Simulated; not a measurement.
# TaW: from a guess to a relaxed structure

Where does this trial cell of TaW go when cell and atoms are let free?

Method: DFT PBE, scalar-relativistic, plane waves, PAW.

## 1. Starting point

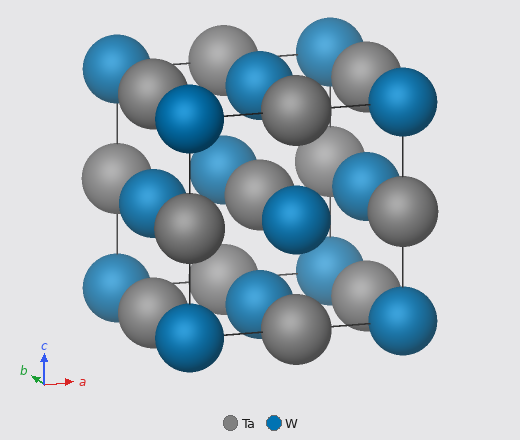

The starting structure, seen slightly off an axis (tantalum grey, tungsten blue). Atoms on the faces are drawn again on the opposite ones. The cell drawn here is the conventional one.

Structure file:

```
Ta W
1.0
     0.00000    2.73398    2.73398
     2.73398    0.00000    2.73398
     2.73398    2.73398    0.00000
Ta W
1 1
Direct
  0.50000 0.50000 0.50000
  0.00000 0.00000 0.00000
```

The cell is invented: random cell by space group and Wyckoff sites (Fm-3m, No. 225). Its size is a rough estimate.

## 2. A first look at the guess

input.yaml reads:

```yaml
crystal:
  lattice:
    - [0.0, 2.73397839, 2.73397839]
    - [2.73397839, 0.0, 2.73397839]
    - [2.73397839, 2.73397839, 0.0]
  atoms:
    - { symbol: Ta, position: [0.5, 0.5, 0.5] }
    - { symbol: W, position: [0.0, 0.0, 0.0] }
basis:
  ecutwfc: 420
kpoints:
  mp_grid: { grid: [6, 6, 6] }
hamiltonian:
  xc: pbe
scf:
  occupations: { method: gaussian, width: 0.1 }
  lower_state_search: "off"
output:
  forces: true
  stress: true
  eigenvalues: true
```

Started as:

```bash
$ dft run input.yaml --threads 1 --pin off --max-ram 2560MiB --backend cpu --events-out ev --progress --plain --runs-dir out
```

What it wrote, shortened:

```text
[...]
SCF converged after 6 iterations
Free energy (F): -20314.636349 eV
[...]
E sigma→0 (E₀):  -20314.633163 eV
Entropy (-TS):   -0.006372 eV (-3.186 meV/atom)
Fermi energy:    16.348423 eV
[...]
--- Forces (eV/Å), atoms counted from 1 ---
  atom   1  Ta     0.00000000    -0.00000000    -0.00000000
  atom   2  W     -0.00000000     0.00000000     0.00000000
[...]
--- Stress (GPa, compression-positive) ---
       -7.787241      -0.000000      -0.000000
       -0.000000      -7.787241      -0.000000
       -0.000000       0.000000      -7.787241
  P = ⅓ Tr σ = -7.7872 GPa (-77.872 kbar)
--- Band table (eV; the first three rows and the last of 16) ---
  k-point 0: bands = ["-57.1583", "-51.2815", "-21.4463", "-21.4463", "-21.4463", "-17.7351", "-17.7351", "-17.7351", "8.7816", "13.2082", "13.2082", "13.5985", "13.5985", "13.5985", "21.5425", "21.5425", "21.5425", "23.9336"]
[...]
```

It took 0.79 s on 1 thread of Arm Neoverse V2, shared host; peak memory 0.28 GiB.

The probe gives pressure -7.8 GPa, largest force 0.00 eV/Å, gap on this mesh none (metal). A guess like this is first relaxed loosely on the coarse mesh.

## 3. Coarse relaxation

input.yaml: that of step 2 with these lines changed.

```diff
@@ -21 +21,6 @@
   eigenvalues: true
+relax:
+  adjacent_minimum: "off"
+  f_tol: 0.04
+  max_steps: 70
+  cell: { stress_tol: 0.4 }
```

Started as:

```bash
$ dft run input.yaml --threads 1 --pin off --max-ram 2560MiB --backend cpu --events-out ev --progress --plain --runs-dir out
```

What it wrote:

```text
Warning: RAYON_NUM_THREADS=1 ignored (pool sized by the plan → 1); use --threads N
Engine: dft, aarch64-unknown-linux-gnu
Pseudopotentials: kind: paw
Pseudopotential: Ta, paw, valence charge 13, recommended cutoff 420 eV (normal), Ta.paw
Pseudopotential: W, paw, valence charge 14, recommended cutoff 420 eV (normal), W.paw
Functional definition: PBE
  parameter kappa = 0.804
  parameter beta = 0.06672455060314922
  exchange = pbe_x(kappa = kappa, mu = beta*pi^2/3)
  correlation = pbe_c(beta = beta)
Crystal: 2 atoms, lattice volume = 40.871 Å³
Basis set: ecut = 420 eV, 821 PW (Γ), exchange–correlation on 54×54×54 points (8 copies of the dense FFT grid, shifted against one another)
Bands: 18, of which v1, the nominal top of the filled ones, is band 14 counted from 1 (13 counted from 0)
Symmetry: 48 space group operations
Space group: Fm-3m (ITA 225), of the structure as read, at distance tolerance 3.4e-5 Å
k-points: 16 of 216
Non-local potential: Ta, projectors of the file, l = 0: 3, l = 1: 2, l = 2: 2, l = 3: 1
Non-local potential: W, projectors of the file, l = 0: 3, l = 1: 2, l = 2: 2, l = 3: 1
PAW form: soft (Blöchl's): semilocal exchange-correlation on the pseudo side does not see the compensation charge
PAW one-centre angular grid: Ta, 590 points (default); XC on 64 Gauss nodes
PAW one-centre angular grid: W, 590 points (default); XC on 64 Gauss nodes
Initial density: superposition of atomic densities (neutral atoms: chi_scale 0, normalization atom), corrected by the library's trained network
Initial wavefunctions: pseudopotential atomic-orbital guess
Functional: x = pbe(κ = 0.804, μ = 0.2195149727645171), c = pbe(β = 0.06672455060314922)
SCF iter   1: F=—  HF=-20314.635129 eV  |F-HF|=—  |Δ(HF+E_count)|=         —  Δρ=5.97e-3  dr2=4.12e-3  ethr=1.77e-3  ⟨swp⟩=5.1  Hψ=1285  notcnv=0
preconditioner: auto → none  [insulator: Δε(μ)=0.121 eV  Ē_g=4.673 eV  σ=0.100 eV  W_gap=0.56  n_scr=14 (ndim 8)  ℏωp=19.3 eV  f_vac=0.000  D(μ)=1.27/eV (n_scr^D=14)  ε∞_Penn≈18.0]
SCF iter   2: F=—  HF=-20314.636125 eV  |F-HF|=—  |Δ(HF+E_count)|=   9.97e-4  Δρ=3.00e-3  dr2=1.06e-3  ethr=1.53e-5  ⟨swp⟩=1.3  Hψ=446  notcnv=0
SCF iter   3: F=—  HF=-20314.636356 eV  |F-HF|=—  |Δ(HF+E_count)|=   2.30e-4  Δρ=9.17e-5  dr2=3.47e-6  ethr=3.91e-6  ⟨swp⟩=1.0  Hψ=285  notcnv=0
SCF iter   4: F=—  HF=-20314.636349 eV  |F-HF|=—  |Δ(HF+E_count)|=   6.78e-6  Δρ=2.47e-5  dr2=7.91e-8  ethr=1.29e-8  ⟨swp⟩=2.2  Hψ=463  notcnv=0
iter 5 did not close the SCF: its close was put off for the readings that it lacked (scf_convergence_deferred on its scf_iter line)
SCF iter   5: F=-20314.636349 eV  HF=-20314.636349 eV  |F-HF|=1.97e-9  |Δ(HF+E_count)|=   3.49e-8  Δρ=4.02e-6  dr2=2.66e-9  ethr=2.93e-10  ⟨swp⟩=2.3  Hψ=402  notcnv=0
SCF iter   6: F=-20314.636349 eV  HF=-20314.636349 eV  |F-HF|=3.64e-12  |Δ(HF+E_count)|=   2.32e-9  Δρ=5.30e-7  dr2=3.17e-11  ethr=9.84e-12  ⟨swp⟩=2.2  Hψ=868  notcnv=0
SCF 1 converged in 6 iterations: F = -20314.636349 eV  dr2 = 3.17e-11
relax step   1: F+E_penalty+E_count = -20314.63634909 eV  Δ(F+E_penalty+E_count) = +0.000e0 eV  max|allowed force component| = 1.267e-28 eV/Å  Δτ_max = 0.0000 Å  P = -7.787 GPa  Ω = 40.871 Å³  (6 SCF iters, dr2 threshold 1.00e-7 eV, accepted)
Crystal: 2 atoms, lattice volume = 35.180 Å³
Basis set: ecut = 420 eV, 701 PW (Γ), exchange–correlation on 54×54×54 points (8 copies of the dense FFT grid, shifted against one another)
Initial density: handed on by an earlier stage of this run
Initial wavefunctions: those handed on with the density
iter 1 solved again at ethr=2.53e-4 eV; its pass at ethr=3.10e-3 eV (dr2=6.83e-2 eV) is discarded
SCF iter   1: F=—  HF=-20314.459803 eV  |F-HF|=—  |Δ(HF+E_count)|=         —  Δρ=1.11e-2  dr2=6.80e-2  ethr=2.53e-4  ⟨swp⟩=1.1  Hψ=1685  notcnv=0
preconditioner: auto → Kerker (q_TF=auto, 2.611 Å⁻¹)  [metal: Δε(μ)=0.053 eV  Ē_g=5.436 eV  σ=0.100 eV  W_gap=0.29  n_scr=14 (ndim 8)  ℏωp=20.8 eV  f_vac=0.000  D(μ)=2.57/eV (n_scr^D=26)]
SCF iter   2: F=—  HF=-20314.453008 eV  |F-HF|=—  |Δ(HF+E_count)|=   6.79e-3  Δρ=6.24e-3  dr2=2.20e-2  ethr=2.52e-4  ⟨swp⟩=1.1  Hψ=290  notcnv=0
SCF iter   3: F=—  HF=-20314.449044 eV  |F-HF|=—  |Δ(HF+E_count)|=   3.96e-3  Δρ=6.67e-4  dr2=1.78e-4  ethr=8.16e-5  ⟨swp⟩=2.0  Hψ=342  notcnv=0
SCF iter   4: F=—  HF=-20314.449018 eV  |F-HF|=—  |Δ(HF+E_count)|=   2.64e-5  Δρ=1.28e-4  dr2=4.64e-6  ethr=6.58e-7  ⟨swp⟩=2.0  Hψ=379  notcnv=0
SCF iter   5: F=—  HF=-20314.449018 eV  |F-HF|=—  |Δ(HF+E_count)|=   1.80e-7  Δρ=3.47e-5  dr2=3.49e-7  ethr=1.72e-8  ⟨swp⟩=1.3  Hψ=340  notcnv=0
SCF iter   6: F=-20314.449018 eV  HF=-20314.449018 eV  |F-HF|=2.18e-9  |Δ(HF+E_count)|=   5.82e-8  Δρ=6.01e-6  dr2=8.26e-9  ethr=7.41e-10  ⟨swp⟩=5.6  Hψ=1194  notcnv=0
SCF 2 converged in 6 iterations: F = -20314.449018 eV  dr2 = 8.26e-9
relax step   2: F+E_penalty+E_count = -20314.44901779 eV  Δ(F+E_penalty+E_count) = +1.873e-1 eV  max|allowed force component| = 3.468e-30 eV/Å  Δτ_max = 0.0000 Å  P = +21.467 GPa  Ω = 35.180 Å³  energy of the carried Pulay correction = +1.798e-3 eV  (6 SCF iters, dr2 threshold 2.00e-7 eV, rejected (line search))
Crystal: 2 atoms, lattice volume = 39.184 Å³
Basis set: ecut = 420 eV, 749 PW (Γ), exchange–correlation on 54×54×54 points (8 copies of the dense FFT grid, shifted against one another)
iter 1 solved again at ethr=1.98e-4 eV; its pass at ethr=3.10e-3 eV (dr2=5.34e-2 eV) is discarded
SCF iter   1: F=—  HF=-20314.692380 eV  |F-HF|=—  |Δ(HF+E_count)|=         —  Δρ=8.87e-3  dr2=5.28e-2  ethr=1.98e-4  ⟨swp⟩=1.0  Hψ=1673  notcnv=0
preconditioner: auto → none  [insulator: Δε(μ)=0.183 eV  Ē_g=4.900 eV  σ=0.100 eV  W_gap=0.70  n_scr=14 (ndim 8)  ℏωp=19.7 eV  f_vac=0.000  D(μ)=1.32/eV (n_scr^D=14)  ε∞_Penn≈17.1]
SCF iter   2: F=—  HF=-20314.684978 eV  |F-HF|=—  |Δ(HF+E_count)|=   7.40e-3  Δρ=3.49e-3  dr2=7.14e-3  ethr=1.95e-4  ⟨swp⟩=1.8  Hψ=307  notcnv=0
SCF iter   3: F=—  HF=-20314.684152 eV  |F-HF|=—  |Δ(HF+E_count)|=   8.26e-4  Δρ=3.65e-4  dr2=2.56e-5  ethr=2.65e-5  ⟨swp⟩=2.0  Hψ=334  notcnv=0
SCF iter   4: F=—  HF=-20314.684171 eV  |F-HF|=—  |Δ(HF+E_count)|=   1.92e-5  Δρ=7.73e-5  dr2=7.00e-7  ethr=9.47e-8  ⟨swp⟩=2.1  Hψ=391  notcnv=0
SCF iter   5: F=—  HF=-20314.684176 eV  |F-HF|=—  |Δ(HF+E_count)|=   4.97e-6  Δρ=9.85e-6  dr2=1.14e-8  ethr=2.59e-9  ⟨swp⟩=2.0  Hψ=489  notcnv=0
SCF iter   6: F=-20314.684176 eV  HF=-20314.684176 eV  |F-HF|=1.46e-11  |Δ(HF+E_count)|=   1.50e-8  Δρ=7.16e-7  dr2=8.14e-11  ethr=4.74e-12  ⟨swp⟩=5.8  Hψ=1319  notcnv=0
SCF 3 converged in 6 iterations: F = -20314.684176 eV  dr2 = 8.14e-11
relax step   3: F+E_penalty+E_count = -20314.68417609 eV  Δ(F+E_penalty+E_count) = -4.783e-2 eV  max|allowed force component| = 2.998e-29 eV/Å  Δτ_max = 0.0000 Å  P = -0.966 GPa  Ω = 39.184 Å³  energy of the carried Pulay correction = +5.063e-4 eV  (6 SCF iters, accepted)
Crystal: 2 atoms, lattice volume = 38.978 Å³
iter 1 solved again at ethr=3.49e-7 eV; its pass at ethr=3.10e-3 eV (dr2=9.43e-5 eV) is discarded
SCF iter   1: F=—  HF=-20314.684900 eV  |F-HF|=—  |Δ(HF+E_count)|=         —  Δρ=3.68e-4  dr2=8.79e-5  ethr=3.49e-7  ⟨swp⟩=2.0  Hψ=1539  notcnv=0
preconditioner: auto → Kerker (q_TF=auto, 2.566 Å⁻¹)  [metal: Δε(μ)=0.099 eV  Ē_g=4.910 eV  σ=0.100 eV  W_gap=0.46  n_scr=14 (ndim 8)  ℏωp=19.7 eV  f_vac=0.000  D(μ)=1.48/eV (n_scr^D=14)]
SCF iter   2: F=—  HF=-20314.684889 eV  |F-HF|=—  |Δ(HF+E_count)|=   1.09e-5  Δρ=2.01e-4  dr2=2.59e-5  ethr=3.26e-7  ⟨swp⟩=1.1  Hψ=289  notcnv=0
SCF iter   3: F=—  HF=-20314.684884 eV  |F-HF|=—  |Δ(HF+E_count)|=   4.88e-6  Δρ=2.76e-5  dr2=4.77e-7  ethr=9.60e-8  ⟨swp⟩=2.0  Hψ=338  notcnv=0
iter 4 did not close the SCF: its close was put off for the readings that it lacked (scf_convergence_deferred on its scf_iter line)
SCF iter   4: F=-20314.684884 eV  HF=-20314.684884 eV  |F-HF|=1.80e-8  |Δ(HF+E_count)|=   1.64e-7  Δρ=7.99e-6  dr2=3.13e-8  ethr=1.77e-9  ⟨swp⟩=2.0  Hψ=353  notcnv=0
iter 5 did not close the SCF: its close was put off for the readings that it lacked (scf_convergence_deferred on its scf_iter line)
SCF iter   5: F=-20314.684884 eV  HF=-20314.684884 eV  |F-HF|=9.35e-10  |Δ(HF+E_count)|=  7.31e-10  Δρ=1.80e-6  dr2=1.70e-9  ethr=1.16e-10  ⟨swp⟩=2.1  Hψ=341  notcnv=0
SCF iter   6: F=-20314.684884 eV  HF=-20314.684884 eV  |F-HF|=1.09e-11  |Δ(HF+E_count)|=  9.82e-11  Δρ=2.86e-7  dr2=2.77e-11  ethr=6.30e-12  ⟨swp⟩=1.7  Hψ=765  notcnv=0
SCF 4 converged in 6 iterations: F = -20314.684884 eV  dr2 = 2.77e-11
relax step   4: F+E_penalty+E_count = -20314.68488417 eV  Δ(F+E_penalty+E_count) = -7.081e-4 eV  max|allowed force component| = 5.180e-29 eV/Å  Δτ_max = 0.0000 Å  P = -0.031 GPa  Ω = 38.978 Å³  energy of the carried Pulay correction = +5.697e-4 eV  (6 SCF iters, dr2 threshold 2.00e-7 eV, accepted)
Initial wavefunctions: pseudopotential atomic-orbital guess (no wavefunctions were taken with the density)
iter 1 solved again at ethr=3.59e-8 eV; its pass at ethr=3.10e-3 eV (dr2=9.70e-6 eV) is discarded
SCF iter   1: F=—  HF=-20314.684339 eV  |F-HF|=—  |Δ(HF+E_count)|=         —  Δρ=9.92e-5  dr2=5.05e-7  ethr=3.59e-8  ⟨swp⟩=4.1  Hψ=2118  notcnv=0
preconditioner: auto → Kerker (q_TF=auto, 2.566 Å⁻¹)  [metal: Δε(μ)=0.096 eV  Ē_g=4.911 eV  σ=0.100 eV  W_gap=0.44  n_scr=14 (ndim 8)  ℏωp=19.7 eV  f_vac=0.000  D(μ)=1.47/eV (n_scr^D=14)]
SCF iter   2: F=—  HF=-20314.684336 eV  |F-HF|=—  |Δ(HF+E_count)|=   2.67e-6  Δρ=5.27e-5  dr2=1.41e-7  ethr=1.87e-9  ⟨swp⟩=1.2  Hψ=328  notcnv=0
iter 3 did not close the SCF: its close was put off for the readings that it lacked (scf_convergence_deferred on its scf_iter line)
SCF iter   3: F=-20314.684337 eV  HF=-20314.684337 eV  |F-HF|=1.49e-10  |Δ(HF+E_count)|=   8.17e-8  Δρ=2.07e-6  dr2=7.66e-10  ethr=5.21e-10  ⟨swp⟩=3.0  Hψ=505  notcnv=0
iter 4 did not close the SCF: its close was put off for the readings that it lacked (scf_convergence_deferred on its scf_iter line)
SCF iter   4: F=-20314.684337 eV  HF=-20314.684337 eV  |F-HF|=1.46e-11  |Δ(HF+E_count)|=  8.00e-11  Δρ=2.69e-7  dr2=3.37e-11  ethr=2.84e-12  ⟨swp⟩=2.2  Hψ=341  notcnv=0
iter 5 did not close the SCF: its close was put off for the readings that it lacked (scf_convergence_deferred on its scf_iter line)
SCF iter   5: F=-20314.684337 eV  HF=-20314.684337 eV  |F-HF|=7.28e-12  |Δ(HF+E_count)|=  3.64e-12  Δρ=4.37e-8  dr2=7.32e-13  ethr=1.00e-12  ⟨swp⟩=1.0  Hψ=288  notcnv=0
iter 6 did not close the SCF: its close was put off for the readings that it lacked (scf_convergence_deferred on its scf_iter line)
SCF iter   6: F=-20314.684337 eV  HF=-20314.684337 eV  |F-HF|=7.28e-12  |Δ(HF+E_count)|=    0.00e0  Δρ=1.45e-8  dr2=8.95e-14  ethr=1.00e-12  ⟨swp⟩=1.0  Hψ=288  notcnv=0
SCF iter   7: F=-20314.684337 eV  HF=-20314.684337 eV  |F-HF|=7.28e-12  |Δ(HF+E_count)|=  7.28e-12  Δρ=2.74e-9  dr2=2.22e-15  ethr=1.00e-12  ⟨swp⟩=1.0  Hψ=640  notcnv=0
SCF 5 converged in 7 iterations: F = -20314.684337 eV  dr2 = 2.22e-15
relax step   5: F+E_penalty+E_count = -20314.68433657 eV  Δ(F+E_penalty+E_count) = +5.476e-4 eV  max|allowed force component| = 6.942e-29 eV/Å  Δτ_max = 0.0000 Å  P = -0.040 GPa  Ω = 38.978 Å³  stress off target by 4.03e-2 GPa  SCF on the basis re-selected at this cell (its energy is not comparable with the rows above)  (7 SCF iters)
basis re-selected at this cell: Δ(F+E_penalty+E_count) = +5.476e-4 eV, ΔP = -0.009 GPa vs the last step (what re-selecting the basis moved, of the pressure what is left beyond the Pulay correction that the steps carried, after the strain that the cell walked since its last selection, with what the two solves' SCF thresholds leave and, on support functions, any second-order correction that the steps lacked; it is no measure of the basis error at this ecutwfc). This SCF's stress stands 4.03e-2 GPa from its target on what of the cell is left free (relax.cell.stress_tol is 4.00e-1 GPa) and its largest allowed force component is 6.94e-29 eV/Å (relax.f_tol is 4.00e-2 eV/Å): within both
SCF converged after 7 iterations
Free energy (F): -20314.684337 eV
Harris-Foulkes:  -20314.684337 eV  (|F-HF|=7.28e-12)
Internal energy: -20314.676977 eV  (E = F + TS)
E sigma→0 (E₀):  -20314.680657 eV
Entropy (-TS):   -0.007359 eV (-3.680 meV/atom)
Fermi energy:    17.274843 eV
--- Per-component energies (eV) ---
  E_band       = -272.206893
  E_kinetic    = 812.038125
  E_local      = -1442.828660  (includes V_loc(G=0)·N_el)
  E_nonlocal   = 19.244897
  E_hartree    = 508.485822
  E_xc         = -482.745825
  E_vxc        = -439.438027  (∫ρ·V_xc dr)
  E_paw        = -16959.620788  (= ΣΔE_a)
  E_vpaw       = -238.194969  (= ΣTr[D̂ρ^β])
  E_aug_tail   = 0.000096  (compensation charges beyond the density's cutoff)
  E_ewald      = -2769.250644
  E_smearing   = -0.007359  (= −TS)
  E_closure    = 0.000000  (closes the sum)
  Σ components = -20314.684337   (vs F -20314.684337, Δ=0.00e0)
--- Forces (eV/Å), atoms counted from 1 ---
  atom   1  Ta    -0.00000000     0.00000000     0.00000000
  atom   2  W      0.00000000     0.00000000    -0.00000000
  max |Σ_I F_I| component: 1.14e-28 eV/Å
--- Stress (GPa, compression-positive) ---
       -0.040274      -0.000000      -0.000000
       -0.000000      -0.040274      -0.000000
       -0.000000      -0.000000      -0.040274
  P = ⅓ Tr σ = -0.0403 GPa (-0.403 kbar)
--- Band table (eV; the first three rows and the last of 16) ---
  k-point 0: bands = ["-56.1329", "-50.2059", "-20.4561", "-20.4561", "-20.4561", "-16.6756", "-16.6756", "-16.6756", "9.5290", "13.9615", "13.9615", "14.3322", "14.3322", "14.3322", "22.8190", "22.8190", "22.8190", "24.8368"]
  k-point 1: bands = ["-56.1320", "-50.2063", "-20.4578", "-20.4492", "-20.4492", "-16.7135", "-16.6979", "-16.6979", "10.1771", "14.3015", "14.3794", "14.3794", "14.7548", "14.7548", "21.8943", "22.1704", "22.1704", "23.4898"]
  k-point 2: bands = ["-56.1301", "-50.2070", "-20.4611", "-20.4352", "-20.4352", "-16.7885", "-16.7425", "-16.7425", "11.9176", "14.3173", "15.5542", "15.5542", "15.9344", "15.9344", "20.0826", "20.3067", "20.3067", "20.8208"]
  k-point 15: bands = ["-56.1287", "-50.2061", "-20.5590", "-20.5246", "-20.4550", "-16.7520", "-16.6669", "-16.6639", "13.4325", "13.8337", "14.8353", "15.3345", "15.8648", "18.8340", "19.3396", "19.9822", "20.0735", "20.8845"]
--- Relaxed structure (4 steps of the walk, 3 accepted, 1 SCFs on fresh bases) ---
  F+E_penalty+E_count = -20314.68433657 eV   max|allowed force component| = 6.942e-29 eV/Å   (the final SCF, on the basis selected at the relaxed cell)
  cell:  # Å, volume = 38.9777 Å³
    - [7.770442271445157e-34, 2.6910930857249076, 2.6910930857249076]
    - [2.6910930857249076, 2.6113782455796087e-34, 2.6910930857249076]
    - [2.6910930857249076, 2.6910930857249076, 2.101840963569431e-34]
  atoms:
    - { symbol: Ta, position: [0.5000000000000001, 0.5000000000000001, 0.5000000000000001] }
    - { symbol: W, position: [-5.539268807465005e-47, 5.939697877884162e-47, 7.941843229979947e-47] }
```

It took 4.1 s on 1 thread of Arm Neoverse V2, shared host; peak memory 0.3 GiB.

Relaxation path:

| step | energy from step 1 (eV/cell) | largest force component (eV/Å) | pressure (GPa) | volume (Å³) |
| --- | --- | --- | --- | --- |
| 1 | 0.0000 | 0.0000 | -7.79 | 40.87 |
| 2 | 0.1873 | 0.0000 | 21.47 | 35.18 |
| 3 | -0.0478 | 0.0000 | -0.97 | 39.18 |
| 4 | -0.0485 | 0.0000 | -0.03 | 38.98 |
| 5 | -0.0480 | 0.0000 | -0.04 | 38.98 |

Step 1 is the start. Step 5 repeats the geometry before it on a plane-wave basis chosen anew for that cell, so its energy need not be comparable with the rows above. Step 2 was tried and not accepted.

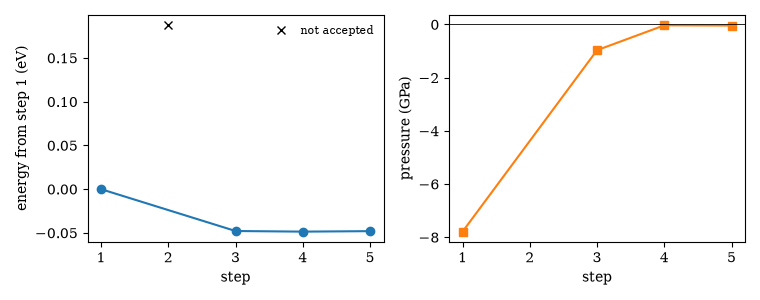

Energy and pressure along the relaxation.

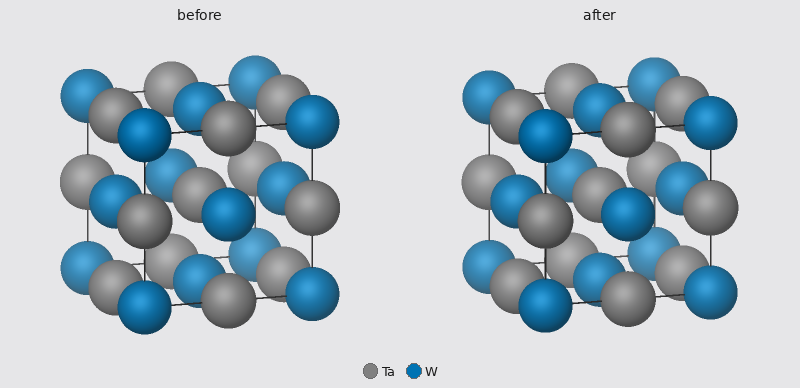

Before and after, at one scale. The change is too small to see at this scale.

Lengths and angles in the start's conventional setting:

|  | before | after | change |
| --- | --- | --- | --- |
| a (Å) | 5.468 | 5.382 | -1.6 % |
| b (Å) | 5.468 | 5.382 | -1.6 % |
| c (Å) | 5.468 | 5.382 | -1.6 % |
| volume (Å³/atom) | 20.44 | 19.49 | -4.6 % |
| shortest distance (Å) | 2.734 | 2.691 | -1.6 % |
| space group (0.01 Å) | Fm-3m | Fm-3m | same |

Forces and stress were held to the start's 48 operations: a distortion of lower symmetry was not tested.

[end of part 1 of 2]
